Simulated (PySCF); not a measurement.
## Property calculation, with input and output: C$_{2}$ClFO

The run: property calculation of C$_{2}$ClFO, SMILES O=C=C(F)Cl. Method and program: HF/cc-pCVDZ, RHF (PySCF 2.14.0).

The geometry comes from this level: GFN2-xTB.

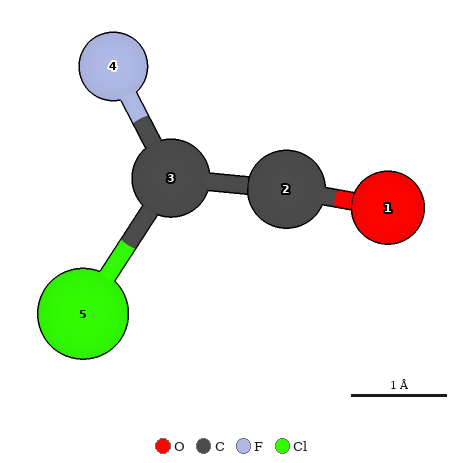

Figure 1. The structure (ball-and-stick view, seen at a tilt; atoms are numbered from 1 in the order of the input).

**Input (calc.py)**
```python
import numpy
from pyscf import gto, scf, lo

mol = gto.M(
    atom='''
O       -1.002990      -0.767880       1.590460
C       -0.386740      -0.413190       0.672780
C        0.265680       0.078810      -0.343610
F        1.193360      -0.595910      -1.046840
Cl      -0.069310       1.698180      -0.872800
''',
    basis='cc-pcvdz',
    max_memory=1860,
    charge=0,
    verbose=4,
)

mf = mol.RHF()
mf.kernel()

e_tot = mf.e_tot
print(f'total energy: {e_tot:.8f} hartree')
dip = mf.dip_moment()
pop, q = mf.mulliken_pop()
quad = mf.quad_moment()
occ = mf.mo_coeff[:, mf.mo_occ > 0]
iaos = lo.vec_lowdin(lo.iao.iao(mol, occ), mf.get_ovlp())
c = iaos.T @ mf.get_ovlp() @ occ
pop_iao, q_iao = scf.hf.mulliken_pop(lo.iao.reference_mol(mol), (c * mf.mo_occ[mf.mo_occ > 0]) @ c.T, numpy.eye(c.shape[0]), verbose=0)
print('IAO charges', numpy.round(q_iao, 4))
```

Machine: 1 thread of Arm Neoverse V1, 24 GiB of memory available, shared host.

Launched with:
```bash
OMP_NUM_THREADS=1 python calc.py
```

**Log**
```
PySCF version 2.14.0

[INPUT] num. atoms = 5
[INPUT] num. electrons = 46
[INPUT] charge = 0
[INPUT] spin (= nelec alpha-beta = 2S) = 0
[INPUT] symmetry False subgroup None
[INPUT] Mole.unit = angstrom
[INPUT] Symbol           X                Y                Z      unit          X                Y                Z       unit  Magmom
[INPUT]  1 O     -1.002990000000  -0.767880000000   1.590460000000 AA   -1.895376405678  -1.451082896531   3.005533812076 Bohr   0.0
[INPUT]  2 C     -0.386740000000  -0.413190000000   0.672780000000 AA   -0.730832681414  -0.780815937409   1.271369942085 Bohr   0.0
[INPUT]  3 C      0.265680000000   0.078810000000  -0.343610000000 AA    0.502062436774   0.148929315877  -0.649328793662 Bohr   0.0
[INPUT]  4 F      1.193360000000  -0.595910000000  -1.046840000000 AA    2.255123568011  -1.126106694890  -1.978240896240 Bohr   0.0
[INPUT]  5 Cl    -0.069310000000   1.698180000000  -0.872800000000 AA   -0.130976917694   3.209095110214  -1.649352961520 Bohr   0.0

nuclear repulsion = 193.684346033619
number of shells = 36
number of NR pGTOs = 170
number of NR cGTOs = 99
basis = cc-pcvdz
ecp = {}

******** <class 'pyscf.scf.hf.RHF'> ********
method = RHF
initial guess = minao
damping factor = 0
level_shift factor = 0
DIIS = <class 'pyscf.scf.diis.CDIIS'>
diis_start_cycle = 1
diis_space = 8
diis_damp = 0
SCF conv_tol = 1e-09
SCF conv_tol_grad = None
SCF max_cycles = 50
direct_scf = True
direct_scf_tol = 1e-13
Set gradient conv threshold to 3.16228e-05
Initial guess from minao.
init E= -710.495606168558
  HOMO = -0.157427433755558  LUMO = -0.0338269252749512  gap/eV = 3.36334
cycle= 1 E= -709.290982191288  delta_E=  1.2  |g|= 0.887  |ddm|= 2.43
  HOMO = -0.425601555563958  LUMO = -0.0200991011583298  gap/eV = 11.03428
cycle= 2 E= -709.357402561571  delta_E= -0.0664  |g|= 0.769  |ddm|= 1.11
  HOMO = -0.377860509091349  LUMO = 0.0433736836051253  gap/eV = 11.46237
cycle= 3 E= -709.467943625279  delta_E= -0.111  |g|= 0.0874  |ddm|= 0.519
  HOMO = -0.36517709815962  LUMO = 0.0693434391491294  gap/eV = 11.82391
cycle= 4 E= -709.469992384855  delta_E= -0.00205  |g|= 0.0343  |ddm|= 0.0897
  HOMO = -0.369295662597132  LUMO = 0.0670068532707546  gap/eV = 11.87240
cycle= 5 E= -709.470381136893  delta_E= -0.000389  |g|= 0.0104  |ddm|= 0.0438
  HOMO = -0.370139098860093  LUMO = 0.0663653166242355  gap/eV = 11.87789
cycle= 6 E= -709.470442259918  delta_E= -6.11e-05  |g|= 0.0049  |ddm|= 0.0154
  HOMO = -0.369971194657055  LUMO = 0.0668683427720396  gap/eV = 11.88701
cycle= 7 E= -709.470460188798  delta_E= -1.79e-05  |g|= 0.00173  |ddm|= 0.00926
  HOMO = -0.369982513911864  LUMO = 0.0669488457899945  gap/eV = 11.88951
cycle= 8 E= -709.470462728114  delta_E= -2.54e-06  |g|= 0.000623  |ddm|= 0.00366
  HOMO = -0.369976935607269  LUMO = 0.06702962427741  gap/eV = 11.89155
cycle= 9 E= -709.470463044995  delta_E= -3.17e-07  |g|= 0.000197  |ddm|= 0.00137
  HOMO = -0.369995294491495  LUMO = 0.0670335455787381  gap/eV = 11.89216
cycle= 10 E= -709.470463079667  delta_E= -3.47e-08  |g|= 4.8e-05  |ddm|= 0.00056
  HOMO = -0.369997894668806  LUMO = 0.0670331655762553  gap/eV = 11.89222
cycle= 11 E= -709.470463081373  delta_E= -1.71e-09  |g|= 2.05e-05  |ddm|= 0.000121
  HOMO = -0.370000045899296  LUMO = 0.0670350841133853  gap/eV = 11.89233
cycle= 12 E= -709.47046308158  delta_E= -2.07e-10  |g|= 6.05e-06  |ddm|= 4.2e-05
  HOMO = -0.369999935099045  LUMO = 0.0670350796538557  gap/eV = 11.89233
```

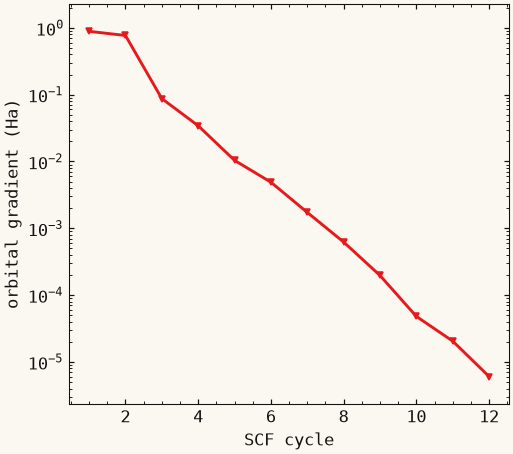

Figure 2. Convergence of the self-consistent field: orbital gradient against the SCF cycle. The residual falls at every step.

```
Extra cycle  E= -709.470463081607  delta_E= -2.67e-11  |g|= 3.73e-06  |ddm|= 1.05e-05
converged SCF energy = -709.470463081607
total energy: -709.47046308 hartree
Dipole moment(X, Y, Z, Debye): -0.14343,  0.19255,  0.03950
 ** Mulliken pop  **
pop of  0 O 1s            2.00328
pop of  0 O 2s            0.85906
pop of  0 O 3s            0.89849
pop of  0 O 4s           -0.00072
pop of  0 O 2px           0.96038
pop of  0 O 2py           0.83208
pop of  0 O 2pz           0.96910
pop of  0 O 3px           0.56507
pop of  0 O 3py           0.54630
pop of  0 O 3pz           0.51152
pop of  0 O 4px           0.00031
pop of  0 O 4py           0.00023
pop of  0 O 4pz           0.00037
pop of  0 O 3dxy          0.00278
pop of  0 O 3dyz          0.00598
pop of  0 O 3dz^2         0.00671
pop of  0 O 3dxz          0.00757
pop of  0 O 3dx2-y2       0.00294
pop of  1 C 1s            2.00350
pop of  1 C 2s            0.71747
pop of  1 C 3s            0.34504
pop of  1 C 4s            0.00005
pop of  1 C 2px           0.62954
pop of  1 C 2py           0.48240
pop of  1 C 2pz           0.75070
pop of  1 C 3px           0.21474
pop of  1 C 3py           0.18838
pop of  1 C 3pz           0.12276
pop of  1 C 4px           0.00025
pop of  1 C 4py           0.00018
pop of  1 C 4pz           0.00038
pop of  1 C 3dxy          0.02622
pop of  1 C 3dyz          0.03182
pop of  1 C 3dz^2         0.07856
pop of  1 C 3dxz          0.03201
pop of  1 C 3dx2-y2       0.02252
pop of  2 C 1s            2.00341
pop of  2 C 2s            0.62477
pop of  2 C 3s            0.47218
pop of  2 C 4s           -0.00019
pop of  2 C 2px           0.68533
pop of  2 C 2py           0.60282
pop of  2 C 2pz           0.70338
pop of  2 C 3px           0.27635
pop of  2 C 3py           0.14060
pop of  2 C 3pz           0.21931
pop of  2 C 4px           0.00023
pop of  2 C 4py           0.00014
pop of  2 C 4pz           0.00029
pop of  2 C 3dxy          0.03775
pop of  2 C 3dyz          0.03568
pop of  2 C 3dz^2         0.04202
pop of  2 C 3dxz          0.02613
pop of  2 C 3dx2-y2       0.03682
pop of  3 F 1s            2.00234
pop of  3 F 2s            0.90061
pop of  3 F 3s            1.01320
pop of  3 F 4s           -0.00056
pop of  3 F 2px           1.06168
pop of  3 F 2py           1.12994
pop of  3 F 2pz           1.11893
pop of  3 F 3px           0.64641
pop of  3 F 3py           0.68464
pop of  3 F 3pz           0.67996
pop of  3 F 4px           0.00025
pop of  3 F 4py           0.00027
pop of  3 F 4pz           0.00026
pop of  3 F 3dxy          0.00183
pop of  3 F 3dyz          0.00126
pop of  3 F 3dz^2         0.00088
pop of  3 F 3dxz          0.00201
pop of  3 F 3dx2-y2       0.00109
pop of  4 Cl 1s           1.99985
pop of  4 Cl 2s           2.00986
pop of  4 Cl 3s           0.93981
pop of  4 Cl 4s           0.98145
pop of  4 Cl 5s           0.00051
pop of  4 Cl 2px          2.00079
pop of  4 Cl 2py          1.99755
pop of  4 Cl 2pz          2.00048
pop of  4 Cl 3px          1.12270
pop of  4 Cl 3py          0.81055
pop of  4 Cl 3pz          1.09241
pop of  4 Cl 4px          0.80672
pop of  4 Cl 4py          0.44108
pop of  4 Cl 4pz          0.77773
pop of  4 Cl 5px         -0.00136
pop of  4 Cl 5py          0.00186
pop of  4 Cl 5pz         -0.00104
pop of  4 Cl 3dxy         0.00931
pop of  4 Cl 3dyz         0.01185
pop of  4 Cl 3dz^2        0.00672
pop of  4 Cl 3dxz         0.00189
pop of  4 Cl 3dx2-y2      0.01920
pop of  4 Cl 4dxy         0.00002
pop of  4 Cl 4dyz         0.00002
pop of  4 Cl 4dz^2        0.00001
pop of  4 Cl 4dxz         0.00000
pop of  4 Cl 4dx2-y2      0.00004
 ** Mulliken atomic charges  **
charge of    0O =     -0.17147
charge of    1C =      0.35349
charge of    2C =      0.09300
charge of    3F =     -0.24501
charge of    4Cl =     -0.03001
Traceless quadrupole moment (Debye*A):

IAO charges [-0.3159  0.4906  0.0995 -0.2833  0.0091]
```

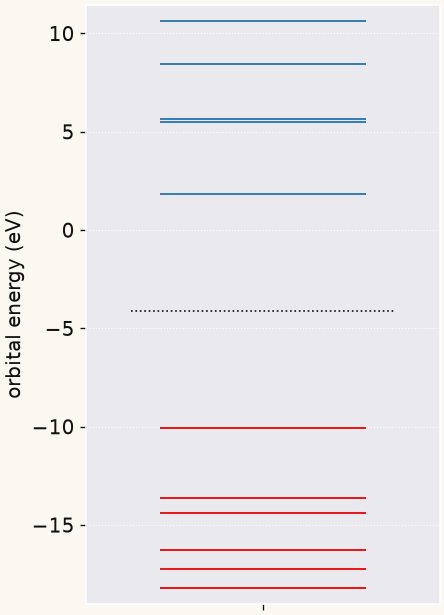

Figure 3. Orbital energies near the frontier; the dotted line parts filled from empty levels, and levels within 0.02 eV of each other stand side by side. Highest filled −10.07 eV, lowest empty 1.82 eV, 11.89 eV apart.

**Results in brief**

| quantity | value |
| --- | --- |
| outcome | converged |
| total energy | −709.470463 hartree |
| basis functions | 99 |
| HOMO | −10.07 eV |
| LUMO | 1.82 eV |
| dipole moment | 0.24 D |
| wall time | 2.4 s |
| peak memory | 0.21 GiB |
